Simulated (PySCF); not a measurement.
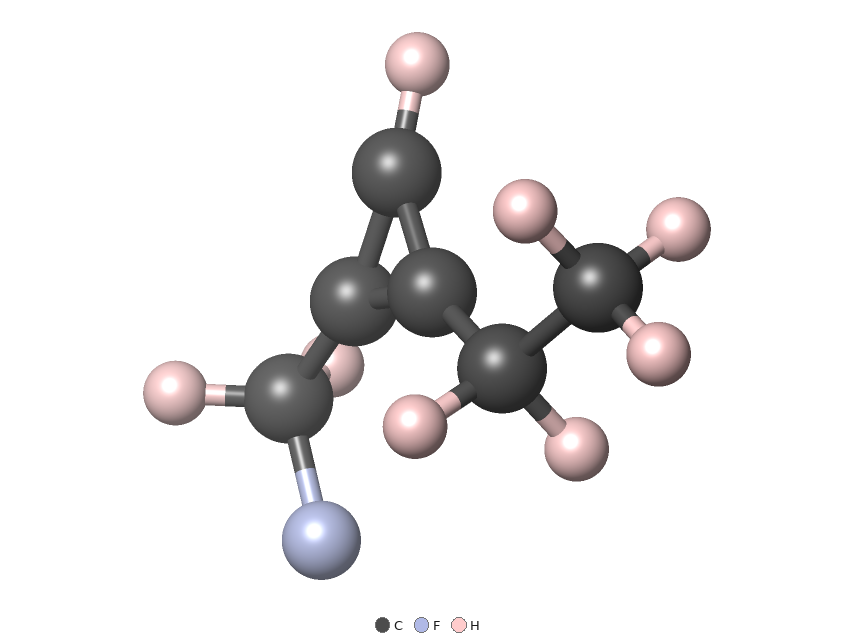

State: charge +1, singlet. Geometry: a frame of a GFN2-xTB molecular-dynamics simulation, not a minimum. Method: PBE0/pcSseg-1, gas phase (PySCF 2.14.0).

Predict the main results.

The species is C₆H₈F⁺ (`CCc1c[c+]1CF`).
- HOMO energy (Kohn–Sham orbital): −14.14 eV
- LUMO energy (Kohn–Sham orbital): −6.88 eV
- HOMO–LUMO gap: 7.27 eV

Cost: the PBE0/pcSseg-1 NMR shielding run behind this (15 atoms in its input) needed 41 s on one thread (processor not recorded).
